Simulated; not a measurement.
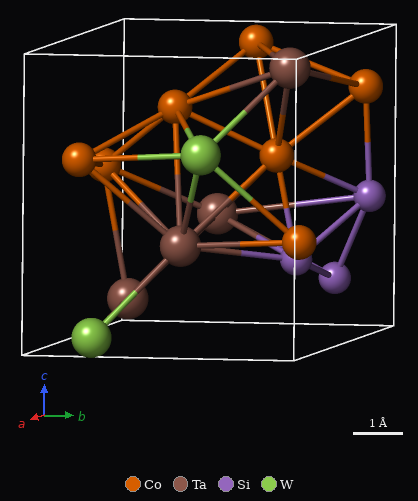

Starting frame of a dynamics run of an amorphous cell of composition Ta$_{4}$Co$_{7}$Si$_{3}$W$_{2}$ (16 atoms in the cell). The picture is a ball-and-stick view of the simulation cell, seen slightly off an axis. Bonds to atoms that aren't drawn are left out.

Theory: DFT PBE, scalar-relativistic, plane waves, PAW.

The input:
```yaml
crystal:
  lattice:
    - [5.85366, -0.015007, -0.072126]
    - [-0.015007, 6.047794, 0.087636]
    - [-0.072126, 0.087636, 6.314237]
  atoms:
    - { symbol: Co, position: [0.4607948241, 0.7334510897, 0.6138509699] }
    - { symbol: Co, position: [0.3296079353, 0.6063045529, 0.9724523404] }
    - { symbol: Co, position: [0.2468471988, 0.9804925559, 0.8225534492] }
    - { symbol: Co, position: [0.5291300794, 0.1232824712, 0.5796574612] }
    - { symbol: Co, position: [0.9356515016, 0.1812230746, 0.6445884288] }
    - { symbol: Co, position: [0.6319646849, 0.4209248289, 0.7890991174] }
    - { symbol: Co, position: [0.8072793211, 0.9457899752, 0.3695264206] }
    - { symbol: Ta, position: [0.7392021423, 0.4845609778, 0.3406187306] }
    - { symbol: Ta, position: [0.7249559193, 0.8762463857, 0.9366512356] }
    - { symbol: Ta, position: [0.4731141365, 0.1950680621, 0.1306721495] }
    - { symbol: Ta, position: [0.2240494995, 0.4311100462, 0.3873096973] }
    - { symbol: Si, position: [0.1940382252, 0.9785709177, 0.4531659408] }
    - { symbol: Si, position: [0.4435294148, 0.8016750352, 0.2682881402] }
    - { symbol: Si, position: [0.0995557235, 0.818570777, 0.1670922078] }
    - { symbol: W, position: [0.9849155669, 0.2501478609, 0.0608504329] }
    - { symbol: W, position: [0.9930022806, 0.6490680462, 0.6746731298] }
  symmetry: { detect: false }
basis:
  ecutwfc: 320
  xc_grid: 1
kpoints:
  mp_grid: { grid: [1, 1, 1], shift: [0.25, 0.25, 0.25] }
hamiltonian:
  xc: pbe
scf:
  occupations: { method: fermi_dirac, width: 0.2964 }
  lower_state_search: "off"
  convergence: { dr2_threshold: 1.0e-05 }
output:
  forces: true
  stress: true
md:
  timestep: 3.0
  n_steps: 24
  ensemble: nvt_langevin
  friction: 0.03
  temperature: 3440.0
  initial_velocities: maxwell_boltzmann
  seed: 60231
```

Launched with:
```bash
dft run input.yaml --threads 2 --pin off --max-ram 5120MiB --backend cpu --events-out ev --progress --plain --runs-dir out
```

Q: Predict how the run goes.

A: Over the second half the temperature averages 3307 K (spread ±253 K). The potential energy still changes at the end, so equilibrium isn't shown. The potential energy in the second half lies on average 155 meV per atom above the first frame. The mean pressure there is 15.9 GPa. Root-mean-square distances from the starting positions over the second half, with the common drift of all atoms taken out: Ta 0.35 Å, Si 0.34 Å, Co 0.31 Å, W 0.24 Å. The run lasts only 72 fs, too short to tell vibration from diffusion.

Along the run (each row but the first and the last is the mean over the interval that it begins):

```
time (fs)  potential energy (meV/atom)  T (K)  p (GPa)
      0.0                          0.0   3225      7.1
      9.0                         45.5   3197     10.2
     18.0                        129.8   3219     14.2
     27.0                        194.2   3692     17.5
     36.0                        237.8   3057     18.3
     45.0                        199.8   3169     17.2
     54.0                        117.0   3513     14.7
     63.0                         82.6   3476     14.0
     72.0                         99.5   3347     14.9
```

The paths of the atoms:

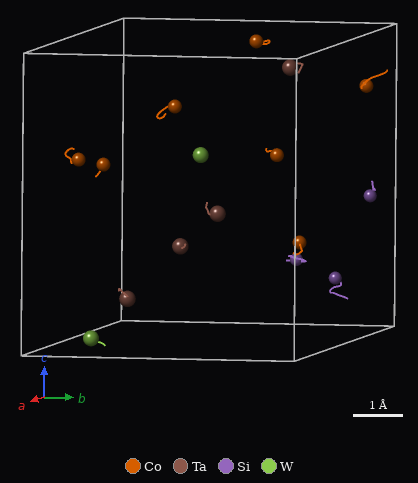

Limits of the set-up: the cutoff lies below the recommended one; the periodic images lie only 5.9 Å apart, so the values are limited by the cell's size.

Timing: the PBE dynamics run behind this (16 atoms in its input) needed 52 s of wall time on 2 threads of Intel Xeon Platinum 8259CL (Skylake/Cascade Lake), with a peak memory of 0.52 GiB. The host was shared, and the program was a development build.
